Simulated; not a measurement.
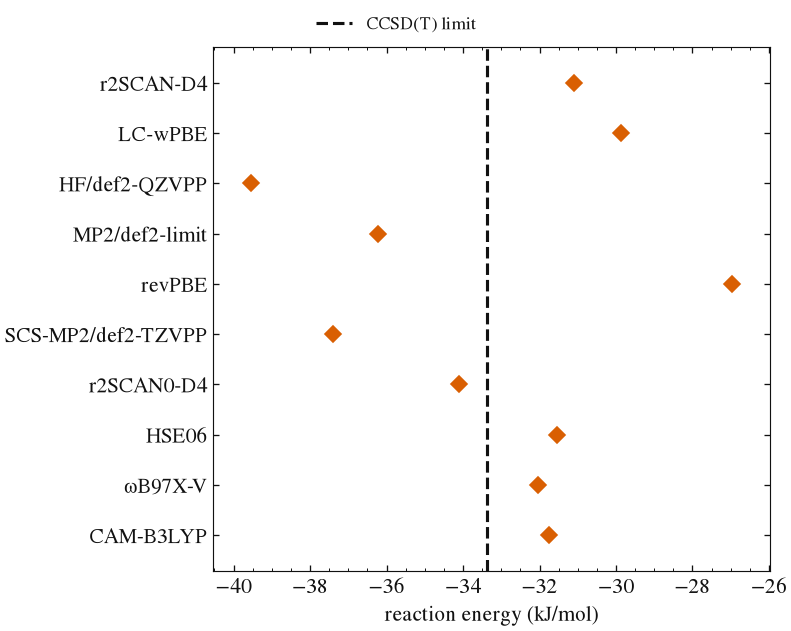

Electronic reaction energy of GeNH₃Cl₂ ([NH2][GeH]([Cl])[Cl]) + SnH₃S₃F ([F][Sn]([SH])([SH])[SH]) → GeNH₃ClF ([NH2][GeH]([F])[Cl]) + SnH₃S₃Cl ([SH][Sn]([SH])([SH])[Cl]) (SMILES in brackets) at several levels (functionals in def2-TZVPP unless a basis is named), isolated molecules at PBE0-D4 triple-zeta geometries, minima by their frequencies, no zero-point or thermal terms. The line is frozen-core CCSD(T) at the basis limit (MP2 extrapolated from triple and quadruple zeta, plus CCSD(T) less MP2 in a smaller set). No dispersion term is added to LC-wPBE, revPBE, HSE06 and CAM-B3LYP. The distance of SCS-MP2/def2-TZVPP to the limit includes basis error. Core potentials past Kr.

> Which level comes closest to the line (CCSD(T) limit), and which misses most?

Closest r2SCAN0-D4 (−34.1 kJ/mol), against −33.4 kJ/mol; farthest revPBE (−27.0 kJ/mol).

> Give the values.

```
             level  kJ/mol  less CCSD(T) limit
         r2SCAN-D4   −31.1                 2.3
           LC-wPBE   −29.9                 3.5
     HF/def2-QZVPP   −39.5                −6.2
    MP2/def2-limit   −36.2                −2.8
            revPBE   −27.0                 6.4
SCS-MP2/def2-TZVPP   −37.4                −4.0
        r2SCAN0-D4   −34.1                −0.7
             HSE06   −31.5                 1.8
           ωB97X-V   −32.0                 1.3
         CAM-B3LYP   −31.8                 1.6
     CCSD(T) limit   −33.4                 0.0
```

Caveats: no scalar relativity up to krypton; outer-core shells are correlated without core-valence functions, which makes the correlated values less sure; spin-orbit coupling is left out, and with Sn it can shift these values.
